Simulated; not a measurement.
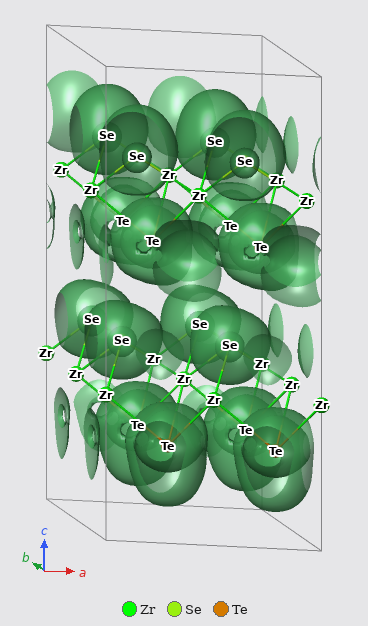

*ZrTeSe (slab). Isosurface of the electron localisation function at 0.6 (green), seen slightly off an axis. Core shells and regions of very low density are left out. Sticks mark near contacts.*

Level of theory: DFT PBE+D3(BJ), scalar-relativistic, plane waves, PAW.

Question: Identify the bonds, lone pairs and shells in this picture.

Answer: At this value the surface marks out two regions wrapped around Se (the valence shell of each) and two regions wrapped around Te (the valence shell of each), counted in one cell of 6 atoms. Counts are for one cell; the picture repeats the cell along the surface. Along the contacts the grid gives the following. Zr–Se (2.67 Å): the ELF is about 0.45 at the midpoint. Zr–Te (2.91 Å): the ELF peaks at about 0.65 in the valence shell of Te, 1.3 Å from its nucleus, and is about 0.55 at the midpoint.

Timing: the PBE+D3(BJ) relaxation behind this (6 atoms in its input) took 99 s on one thread of Intel Xeon 6975P-C (Granite Rapids), with a peak memory of 0.77 GiB. The host was shared, so the time is rough. The program was a development build.
